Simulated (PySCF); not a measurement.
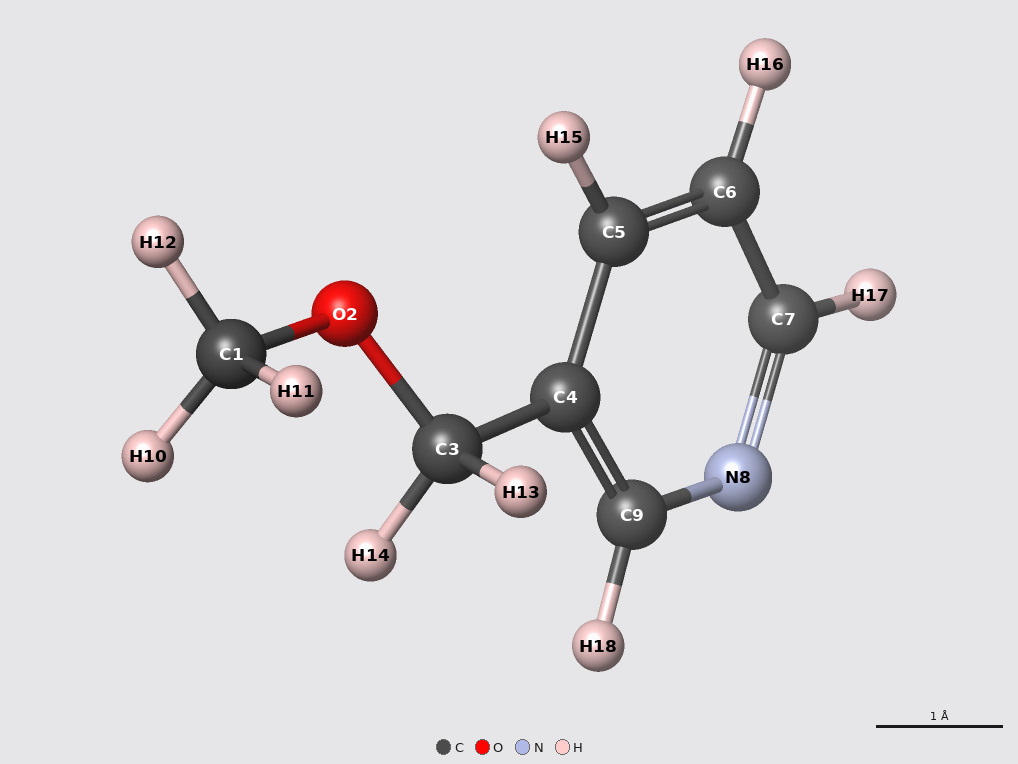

The atoms are numbered. Geometry: an end point of a reaction path computed with GFN2-xTB.

List the bonds and their lengths. Leave out bonds to hydrogen.

| bond | length (Å) | order |
| --- | --- | --- |
| C1–O2 | 1.402 | single |
| O2–C3 | 1.408 | single |
| C3–C4 | 1.502 | single |
| C4–C5 | 1.389 | aromatic |
| C4–C9 | 1.392 | aromatic |
| C5–C6 | 1.385 | aromatic |
| C6–C7 | 1.386 | aromatic |
| C7–N8 | 1.322 | aromatic |
| N8–C9 | 1.320 | aromatic |

The PBE0/pcSseg-1 NMR shielding run behind this (18 atoms in its input) took 42 s on one thread of Intel Xeon Platinum 8488C, with a peak memory of 0.87 GiB. The host was shared, so the time is rough.
